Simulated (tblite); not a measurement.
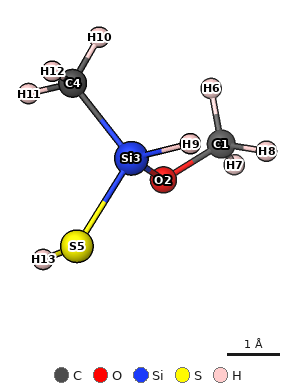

This is the input geometry for a relaxation of C₂H₈OSSi. A ball-and-stick model, seen at a tilt.

All numbers below come from GFN2-xTB geometry optimisation, gas phase (tblite).

```xyz
13

C    -1.8726   -0.6434    0.6138
O    -0.5858   -1.0421    0.2094
Si    0.3381   -0.0090   -0.7034
C     1.2311    1.2625    0.2853
S     1.7516   -1.2044   -1.7564
H    -1.8503    0.2638    1.2293
H    -2.3184   -1.4389    1.2141
H    -2.5230   -0.4762   -0.2504
H    -0.5491    0.6563   -1.6931
H     0.5295    1.8878    0.8537
H     1.8972    0.7822    1.0198
H     1.8341    1.9061   -0.3390
H     2.1133   -1.9441   -0.7008
```

### What does the optimiser find from here?

The energy falls by 4.21 kcal/mol in 105 geometry steps. The atom that moves furthest after the best rigid fit is H13 (1.01 Å). Largest moves by element: H 1.01 Å, S 0.48 Å, C 0.21 Å, O 0.19 Å, Si 0.12 Å. Near-neighbour distances that change, for instance: Si3–C4 1.842 → 1.895 Å, O2–Si3 1.660 → 1.625 Å, Si3–H9 1.486 → 1.464 Å, S5–H13 1.339 → 1.322 Å. Bond angles that change, for instance: C1–O2–Si3 119.4° → 127.3°, O2–Si3–S5 107.0° → 101.2°, O2–Si3–H9 108.2° → 110.6°. Among other motions, groups turn about Si3–S5 by about 65°, O2–Si3 by about 25°. The run took 0.89 s on 1 thread of Arm Neoverse N1, on a shared host.

Final geometry:

```xyz
13

C    -1.7427   -0.6914    0.6848
O    -0.5464   -0.9933    0.0289
Si    0.4308    0.0363   -0.7611
C     1.1172    1.4348    0.3186
S     2.0191   -1.2713   -1.3600
H    -1.5762    0.0351    1.4823
H    -2.1301   -1.6157    1.1133
H    -2.4730   -0.2822   -0.0160
H    -0.2342    0.5676   -1.9522
H     0.3425    2.1510    0.5790
H     1.5377    1.0481    1.2445
H     1.9047    1.9769   -0.1951
H     1.3464   -2.3953   -1.1846
```

The end point in the same view:

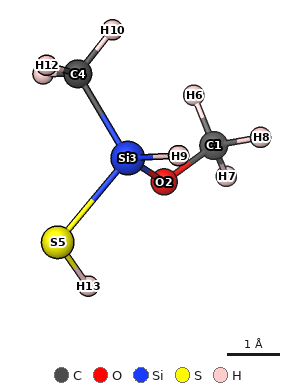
